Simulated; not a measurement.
## Levels of theory for the phonons of SrLiBr3 (built on the sites of a database entry of BaLiF3)

Wanted: the same phonon run on SrLiBr3 (built on the sites of a database entry of BaLiF3) at several levels of theory.

Main program and level: unnamed code; DFT PBEsol, scalar-relativistic, plane waves, PAW, in the first sound run; inputs show where later runs differ.

The structure was built from a prototype and need not be the compound's stable phase.

## 1. Set-up

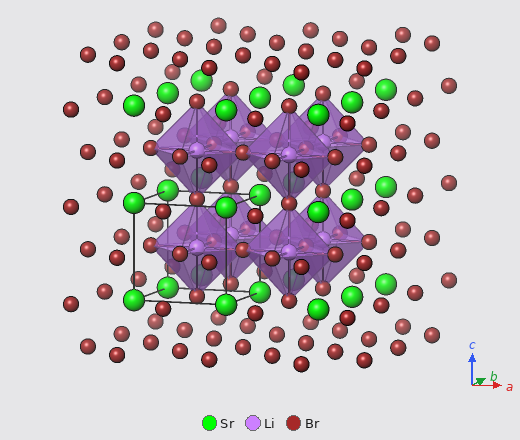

The starting structure, seen slightly off an axis (strontium green, lithium purple, bromine red). 2×2×2 cells are drawn. Some periodic images of atoms are drawn too.

## 2. Rough relaxation

A rough relaxation comes first, because large forces or stress need no tight tolerances yet.

input.yaml reads:

```yaml
crystal:
  lattice:
    - [4.15644, 0.0, 0.0]
    - [0.0, 4.15644, 0.0]
    - [0.0, 0.0, 4.15644]
  atoms:
    - { symbol: Sr, position: [0.0, 0.0, 0.0] }
    - { symbol: Li, position: [0.5, 0.5, 0.5] }
    - { symbol: Br, position: [0.0, 0.5, 0.5] }
    - { symbol: Br, position: [0.5, 0.5, 0.0] }
    - { symbol: Br, position: [0.5, 0.0, 0.5] }
kpoints:
  mp_grid: { grid: [6, 6, 6] }
hamiltonian:
  xc: pbesol
scf:
  occupations: { method: gaussian, width: 0.1 }
output:
  forces: true
  stress: true
  eigenvalues: true
relax:
  adjacent_minimum: "off"
  f_tol: 0.05
  max_steps: 80
  cell: { stress_tol: 0.5 }
```

Started as:

```sh
dft run input.yaml --threads 8 --pin off --max-ram 14336MiB --backend cpu --events-out ev --progress --plain --runs-dir out
```

Numbers of over 12 decimals in the logs are rounded to 6 here.

Log:

```text
The last accepted step is kept in <dir> (removed where the run ends without a failure and the disk answers)
Engine: dft, aarch64-unknown-linux-gnu
Pseudopotentials: kind: paw
Pseudopotential: Sr, paw, valence charge 10, recommended cutoff 420 eV (normal), Sr.paw
Pseudopotential: Li, paw, valence charge 3, recommended cutoff 420 eV (normal), Li.paw
[...]
cell:  # Å, volume = 126.3047 Å³
    - [5.017336, 0, 0]
    - [0, 5.017336, 0]
    - [0, 0, 5.017336]
  atoms:
    - { symbol: Sr, position: [0, 0, 0] }
    - { symbol: Li, position: [0.500000, 0.500000, 0.500000] }
    - { symbol: Br, position: [0, 0.500000, 0.500000] }
    - { symbol: Br, position: [0.500000, 0.500000, 0] }
    - { symbol: Br, position: [0.500000, 0, 0.500000] }
[key lines of the parts left out:]
SCF converged after 3 iterations
Free energy (F): -11913.247198 eV
Fermi energy:    5.943286 eV
P = ⅓ Tr σ = 0.1367 GPa (1.367 kbar)
```

It took 4.4 s on 8 threads of Arm Neoverse V1, shared host; peak memory 0.53 GiB.

Step by step:

```
step  energy less that of the first step (eV)  largest force component (eV/Å)  pressure (GPa)  volume (Å³)
   1                                   0.0000                          0.0000           64.72        71.81
   2                                  -3.3421                          0.0000           35.42        82.83
   3                                  -5.2804                          0.0000           17.71        94.92
   4                                  -6.2511                          0.0000            6.88       108.14
   5                                  -6.5330                          0.0000           -0.12       122.92
  6*                                  -6.6361                          0.0000            1.08       122.92
   7                                  -6.6484                          0.0000            0.14       126.30
  8*                                  -6.6488                          0.0000            0.14       126.30
```

Relaxation steps marked * repeat the geometry before them on a plane-wave basis chosen anew for their cell, so energy and pressure can jump there.

Forces are held to the 48 operations that the run works with; a distortion that breaks them can't arise in this run.

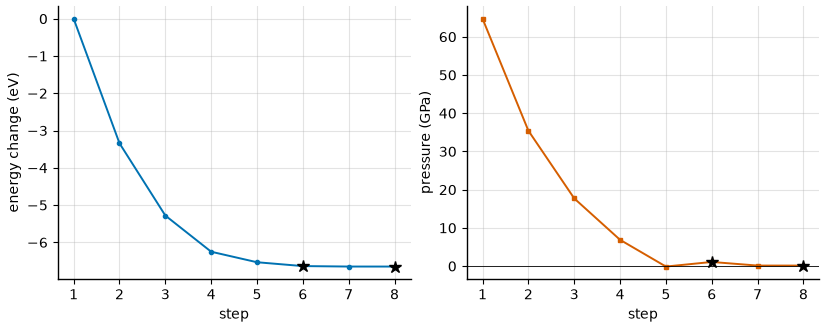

Energy and pressure along the relaxation. Stars mark steps on a basis chosen anew.

```
     cell as run  before  after   change
           a (Å)   4.156  5.017  +20.7 %
           b (Å)   4.156  5.017  +20.7 %
           c (Å)   4.156  5.017  +20.7 %
volume (Å³/atom)   14.36  25.26  +75.9 %
```

The relaxed structure:

```xyz
5
Lattice="5.0173 0.0000 0.0000 0.0000 5.0173 0.0000 0.0000 0.0000 5.0173" Properties=species:S:1:pos:R:3 pbc="T T T"
Sr    0.0000    0.0000    0.0000
Li    2.5087    2.5087    2.5087
Br    0.0000    2.5087    2.5087
Br    2.5087    2.5087    0.0000
Br    2.5087    0.0000    2.5087
```

Numbers from this step:

| Quantity | Value |
| --- | --- |
| pressure | 0.1367 GPa |
| gap on the k-mesh | 2.750 eV |
| volume per atom | 25.26 Å³ |
| direct gap on mesh | 2.998 eV |

In this step the volume went from 14.36 to 25.26 Å³/atom.

## 3. Bringing the structure to rest

The cell and atoms are relaxed, since residual forces and stress would shift the frequencies.

input.yaml reads:

```yaml
crystal:
  lattice:
    - [5.0173359748, 0.0, 0.0]
    - [0.0, 5.0173359748, 0.0]
    - [0.0, 0.0, 5.0173359748]
  atoms:
    - { symbol: Sr, position: [0.0, 0.0, 0.0] }
    - { symbol: Li, position: [0.5, 0.5, 0.5] }
    - { symbol: Br, position: [0.0, 0.5, 0.5] }
    - { symbol: Br, position: [0.5, 0.5, 0.0] }
    - { symbol: Br, position: [0.5, 0.0, 0.5] }
kpoints:
  mp_grid: { grid: [4, 4, 4] }
hamiltonian:
  xc: pbesol
scf:
  occupations: { method: gaussian, width: 0.02 }
output:
  forces: true
  stress: true
  eigenvalues: true
  write_density: true
  write_potential: true
  elf: true
  volumetric_format: npy
relax:
  adjacent_minimum: "off"
  f_tol: 0.005
  max_steps: 80
  cell: { stress_tol: 0.05 }
```

Log:

```text
[...]
Crystal: 5 atoms, lattice volume = 126.305 Å³
Basis set: ecut = 420 eV, 2517 PW (Γ), exchange–correlation on 72×72×72 points (8 copies of the dense FFT grid, shifted against one another)
Bands: 22, of which v1, the nominal top of the filled ones, is band 17 counted from 1 (16 counted from 0)
Symmetry: 48 space group operations
[...]
k-points: 10 of 64
[...]
SCF iter   1: F=—  HF=-11913.246485 eV  |F-HF|=—  |Δ(HF+E_count)|=         —  Δρ=2.42e-3  dr2=1.02e-2  ethr=1.77e-3  ⟨swp⟩=10.6  Hψ=1430  notcnv=0
[...]
SCF iter   6: F=-11913.246609 eV  HF=-11913.246609 eV  |F-HF|=1.34e-9  |Δ(HF+E_count)|=   8.36e-8  Δρ=1.49e-6  dr2=4.12e-9  ethr=2.94e-10  ⟨swp⟩=15.4  Hψ=1869  notcnv=0
SCF 1 converged in 6 iterations: F = -11913.246609 eV  dr2 = 4.12e-9
[...]
relax step   1: F+E_penalty+E_count = -11913.24660855 eV  Δ(F+E_penalty+E_count) = +0.000e0 eV  max|allowed force component| = 8.520e-30 eV/Å  Δτ_max = 0.0000 Å  P = +0.140 GPa  Ω = 126.305 Å³  (6 SCF iters, dr2 threshold 1.00e-7 eV, accepted)
Crystal: 5 atoms, lattice volume = 126.827 Å³
[...]
SCF iter   4: F=-11913.246796 eV  HF=-11913.246796 eV  |F-HF|=6.46e-9  |Δ(HF+E_count)|=   8.27e-9  Δρ=2.56e-6  dr2=7.70e-9  ethr=1.44e-10  ⟨swp⟩=10.0  Hψ=1915  notcnv=0
SCF 2 converged in 4 iterations: F = -11913.246796 eV  dr2 = 7.70e-9
relax step   2: F+E_penalty+E_count = -11913.24679629 eV  Δ(F+E_penalty+E_count) = -1.877e-4 eV  max|allowed force component| = 2.439e-30 eV/Å  Δτ_max = 0.0000 Å  P = +0.006 GPa  Ω = 126.827 Å³  energy of the carried Pulay correction = -4.905e-5 eV  (4 SCF iters, dr2 threshold 4.88e-8 eV, accepted)
[...]
SCF iter   4: F=-11913.246848 eV  HF=-11913.246848 eV  |F-HF|=2.55e-11  |Δ(HF+E_count)|=   2.09e-9  Δρ=1.90e-7  dr2=2.92e-11  ethr=1.00e-12  ⟨swp⟩=6.9  Hψ=1425  notcnv=0
SCF 3 converged in 4 iterations: F = -11913.246848 eV  dr2 = 2.92e-11
relax step   3: F+E_penalty+E_count = -11913.24684752 eV  Δ(F+E_penalty+E_count) = -5.123e-5 eV  max|allowed force component| = 3.813e-30 eV/Å  Δτ_max = 0.0000 Å  P = +0.006 GPa  Ω = 126.827 Å³  stress off target by 5.54e-3 GPa  SCF on the basis re-selected at this cell (its energy is not comparable with the rows above)  (4 SCF iters)
[...]
SCF converged after 4 iterations
Free energy (F): -11913.246848 eV
[...]
Internal energy: -11913.246848 eV  (E = F + TS)
E sigma→0 (E₀):  -11913.246848 eV
Fermi energy:    5.893288 eV
[...]
--- Stress (GPa, compression-positive) ---
        0.005535      -0.000000      -0.000000
       -0.000000       0.005535       0.000000
       -0.000000       0.000000       0.005535
  P = ⅓ Tr σ = 0.0055 GPa (0.055 kbar)
--- Band table (eV; the first three rows and the last of 10) ---
  k-point 0: bands = [... 13 lower, 3.4228, 4.2752, 4.2752, 4.2752, 7.2643, 8.0247, 8.0247, 8.9539, ... 1 higher]
  k-point 1: bands = [... 13 lower, 3.1743, 3.5467, 4.0686, 4.0686, 8.2658, 8.5252, 8.8564, 9.0984, ... 1 higher]
  k-point 2: bands = [... 13 lower, 2.8681, 2.8681, 3.9039, 3.9039, 9.1364, 9.2707, 9.7695, 9.8181, ... 1 higher]
  k-point 9: bands = [... 13 lower, 4.3333, 4.5221, 4.5221, 4.5221, 8.0207, 9.0672, 9.0672, 9.0672, ... 1 higher]
--- Relaxed structure (2 steps of the walk, 2 accepted, 1 SCFs on fresh bases) ---
[...]
cell:  # Å, volume = 126.8273 Å³
    - [5.024246, 0, 0]
    - [0, 5.024246, 0.0]
    - [0, 0.0, 5.024246]
  atoms:
    - { symbol: Sr, position: [0, 0, 0] }
    - { symbol: Li, position: [0.5, 0.5, 0.5] }
    - { symbol: Br, position: [0, 0.5, 0.5] }
    - { symbol: Br, position: [0.5, 0.5, 0] }
    - { symbol: Br, position: [0.5, 0, 0.5] }
```

It took 1.5 s on 8 threads; peak memory 0.48 GiB; 8.9 s of CPU time.

Relaxation path:

```
step  energy less that of the first step (eV)  largest force component (eV/Å)  pressure (GPa)  volume (Å³)
   1                                   0.0000                          0.0000            0.14       126.30
   2                                  -0.0002                          0.0000            0.01       126.83
  3*                                  -0.0002                          0.0000            0.01       126.83
```

Relaxation steps marked * repeat the geometry before them on a plane-wave basis chosen anew for their cell, so energy and pressure can jump there.

The run keeps the 48 symmetry operations that it works with, so distortions that break them were not tested.

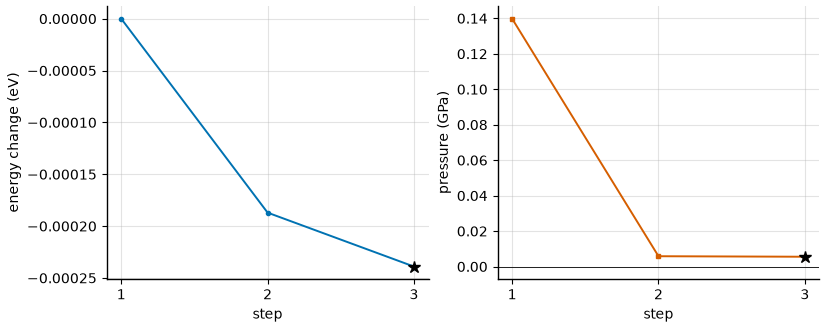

Energy and pressure along the relaxation. Stars mark steps on a basis chosen anew.

```
conventional cell, symmetrised  before  after  change
                         a (Å)   5.017  5.024  +0.1 %
                         b (Å)   5.017  5.024  +0.1 %
                         c (Å)   5.017  5.024  +0.1 %
              volume (Å³/atom)   25.26  25.37  +0.4 %
```

The relaxed structure:

```xyz
5
Lattice="5.0242 0.0000 0.0000 0.0000 5.0242 0.0000 0.0000 0.0000 5.0242" Properties=species:S:1:pos:R:3 pbc="T T T"
Sr    0.0000    0.0000    0.0000
Li    2.5121    2.5121    2.5121
Br    0.0000    2.5121    2.5121
Br    2.5121    2.5121    0.0000
Br    2.5121    0.0000    2.5121
```

A gap read on the k-mesh alone can miss the band edges.

Numbers from this step:

```
pressure           : 0.005535 GPa
gap on the k-mesh  : 2.742 eV
volume per atom    : 25.37 Å³
direct gap on mesh : 2.989 eV
```

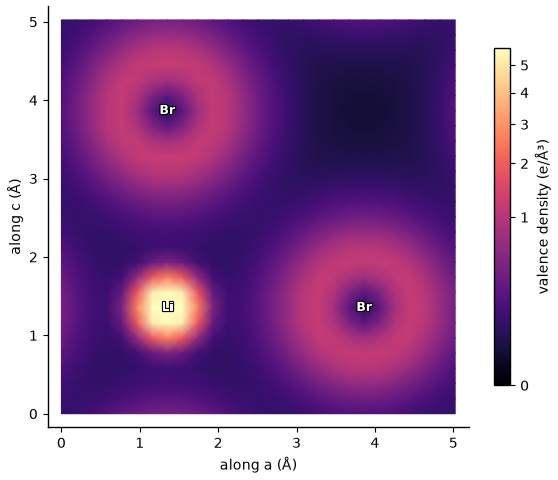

Valence density in the ac plane at fractional y = 0.500, with atoms of Li and Br within 0.2 Å of it. It is the smooth field of the valence electrons, not physical close to the nuclei. The map starts off the cell's origin, so that atoms lie inside it. The colour scale is stretched toward low values.

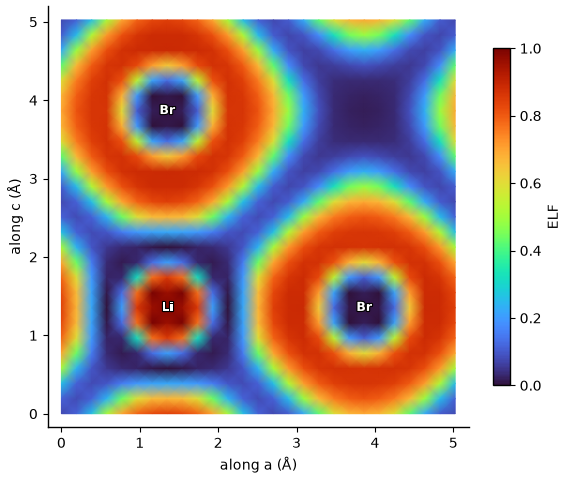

ELF in the ac plane at fractional y = 0.500, with atoms of Li and Br within 0.2 Å of it. It is the smooth field of the valence electrons, not physical close to the nuclei. The map starts off the cell's origin, so that atoms lie inside it.

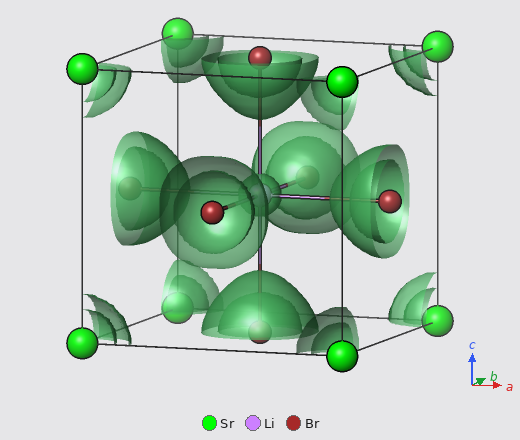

Surface of ELF = 0.85.

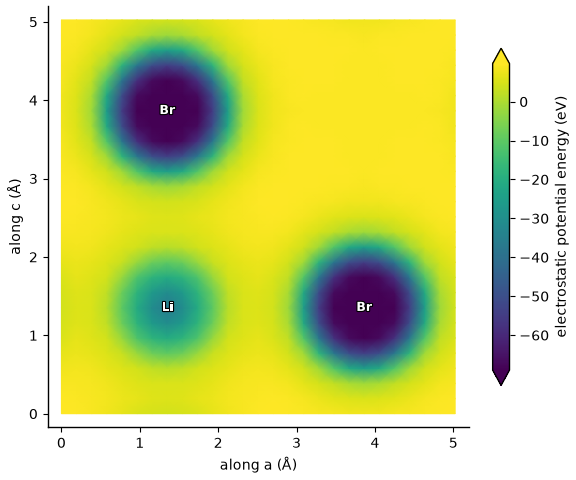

Electrostatic potential energy in the ac plane at fractional y = 0.500, with atoms of Li and Br within 0.2 Å of it. With pseudopotentials it is smooth inside the atoms' cores, unlike the true potential. The map starts off the cell's origin, so that atoms lie inside it.

In this step the volume went from 25.26 to 25.37 Å³/atom.

## 4. Tight relaxation

Phonons need a cell at rest on their own settings, so the relaxation is repeated with tight tolerances on forces and stress, using the mesh and the filling of the phonon run that follows.

input.yaml reads:

```yaml
crystal:
  lattice:
    - [5.0242462622, 0.0, 0.0]
    - [0.0, 5.0242462622, 0.0]
    - [0.0, 0.0, 5.0242462622]
  atoms:
    - { symbol: Sr, position: [0.0, 0.0, 0.0] }
    - { symbol: Li, position: [0.5, 0.5, 0.5] }
    - { symbol: Br, position: [0.0, 0.5, 0.5] }
    - { symbol: Br, position: [0.5, 0.5, 0.0] }
    - { symbol: Br, position: [0.5, 0.0, 0.5] }
kpoints:
  mp_grid: { grid: [4, 4, 4] }
hamiltonian:
  xc: pbesol
scf:
  occupations: { method: fixed }
output:
  forces: true
  stress: true
  eigenvalues: true
relax:
  adjacent_minimum: "off"
  f_tol: 0.001
  max_steps: 60
  cell: { stress_tol: 0.01 }
```

Log:

```text
[...]
Crystal: 5 atoms, lattice volume = 126.827 Å³
Basis set: ecut = 420 eV, 2517 PW (Γ), exchange–correlation on 72×72×72 points (8 copies of the dense FFT grid, shifted against one another)
Bands: 22, of which v1, the nominal top of the filled ones, is band 17 counted from 1 (16 counted from 0)
Symmetry: 48 space group operations
[...]
k-points: 10 of 64
[...]
cell:  # Å, volume = 126.8273 Å³
    - [5.0242462622, 0.0, 0.0]
    - [0.0, 5.0242462622, 0.0]
    - [0.0, 0.0, 5.0242462622]
  atoms:
    - { symbol: Sr, position: [0.0, 0.0, 0.0] }
    - { symbol: Li, position: [0.500000, 0.500000, 0.500000] }
    - { symbol: Br, position: [0.0, 0.500000, 0.500000] }
    - { symbol: Br, position: [0.500000, 0.500000, 0.0] }
    - { symbol: Br, position: [0.500000, 0.0, 0.500000] }
[key lines of the parts left out:]
SCF converged after 7 iterations
Free energy (F): -11913.246848 eV
Fermi energy:    4.522100 eV
P = ⅓ Tr σ = 0.0055 GPa (0.055 kbar)
```

Run time: 1.1 s. Hardware: 8 threads; peak memory 0.47 GiB.

Little changed from the start: no atom moved by 0.005 Å and no cell edge by 0.1 %.

Numbers from this step:

```
pressure : 0.005537 GPa
```

The forces vanish by symmetry and the pressure is 0.006 GPa, within the tolerances set. The cell now holds 25.37 Å³/atom.

(Part 1 of 4 ends here.)

[Logs are printed without paths, hosts, clocks, repeated set-up lines and the standing remarks that a program may print on its own settings, such as how far it seeks lower states.]

[Hosts, paths, dates, database ids (printed as entryN), source tags and the programs' standing remarks are cut or masked in the printed files.]
